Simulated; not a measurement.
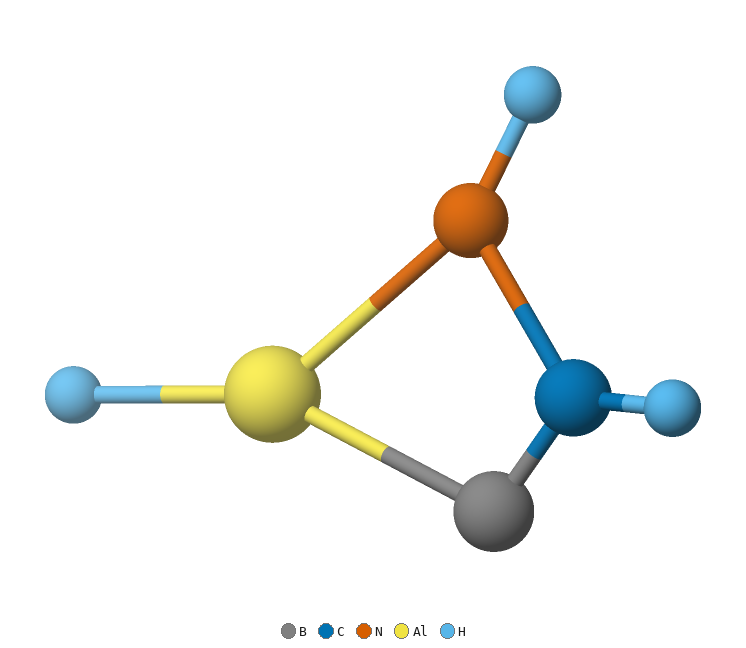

Starting geometry of the run.

Input:

```yaml
crystal:
  periodic: [false, false, false]
  atoms:
    - {symbol: B, position_ang: [-0.882451, -0.869597, -0.389151]}
    - {symbol: C, position_ang: [0.017328, -1.203132, 0.066912]}
    - {symbol: N, position_ang: [0.873957, 0.157072, 0.306599]}
    - {symbol: Al, position_ang: [-0.749901, 1.180273, -0.325360]}
    - {symbol: H, position_ang: [0.190788, -2.057278, 0.249166]}
    - {symbol: H, position_ang: [1.850925, 0.093714, 0.597518]}
    - {symbol: H, position_ang: [-1.300647, 2.698947, -0.505684]}
basis:
  gaussian: {orbitals: def2-SVP}
hamiltonian: {xc: pbe, dispersion: d4}
relax: {f_tol: 0.03, max_steps: 250}
```

It was started with:

```sh
dft run in.yaml --threads 2 --pin off --events-out ev --progress --plain --max-ram 4352MiB
```

Output (its end):

```
851 factors; their error is unknown
mean field -9833.40860629 eV, -361.3711009573 hartree, gradient 2.1e-5 eV, S^2 0.000000; 1 other end points of the search recorded, 0 dependent functions left out
the calculation of the forces begins
reference -9833.40864183 eV, -361.3711022635 hartree; 17, 17 occupied and 58, 58 virtual orbitals, 851 factors
Total energy: -9833.55159139 eV, -361.3763555630 hartree
Atom 0 at    -0.636278    -0.828965    -1.121136 Å, force    -0.014770    -0.005761    -0.015808 eV/Å
Atom 1 at    -0.011379    -1.068179     0.182398 Å, force     0.016994     0.017851     0.019262 eV/Å
Atom 2 at     0.798393     0.136742     0.247680 Å, force    -0.006841    -0.010616    -0.014413 eV/Å
Atom 3 at    -0.676459     1.066629    -0.401166 Å, force     0.014748    -0.010436     0.011639 eV/Å
Atom 4 at     0.005326    -1.812492     0.997579 Å, force    -0.004206     0.003924    -0.008191 eV/Å
Atom 5 at     1.798816     0.048957     0.023302 Å, force    -0.005406     0.006286     0.008734 eV/Å
Atom 6 at    -1.278419     2.457306     0.071344 Å, force    -0.000520    -0.001247    -0.001222 eV/Å
Dipole moment:     0.175453     0.235667     0.235415 e Å
```

Cost: the run behind this (7 atoms in its input) took 16 s (wall time) on 2 threads of Arm Neoverse V2. The host was shared, and the program was a development build.
